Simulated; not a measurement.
# Sr on Ni(111): the work function

The potential energy of an electron, averaged over planes parallel to the surface, for a clean slab of Ni(111) and one with Sr on its upper face (RPBE). Zero is each slab's Fermi level.

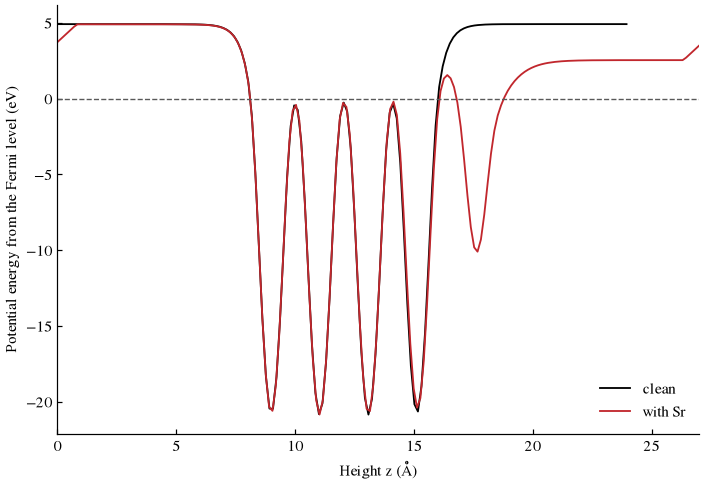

There is one Sr atom to 21.5 Å² of surface. Sr lowers the work function of the covered face from 4.91 to 2.53 eV; the bare lower face of the same slab stays at 4.90 eV. A drop means that the layer carries a dipole with its positive end outwards, of 0.28 e Å for each adsorbate. The slopes at the cell's edges are the counter-step of the dipole correction.

Values given without a source come from calculations.

What the underlying runs cost (RPBE, spin-polarised, cutoff 420 eV), all on 8 threads of Intel Xeon 6975P-C (Granite Rapids), shared host:

| run | formula | atoms | k-mesh | wall time |
| --- | --- | --- | --- | --- |
| relaxation of atoms | Ni | 4 | 14×14×1 | 12 s |
| relaxation of atoms and DOS | SrNi16 | 17 | 7×7×1 | 3.3 min |
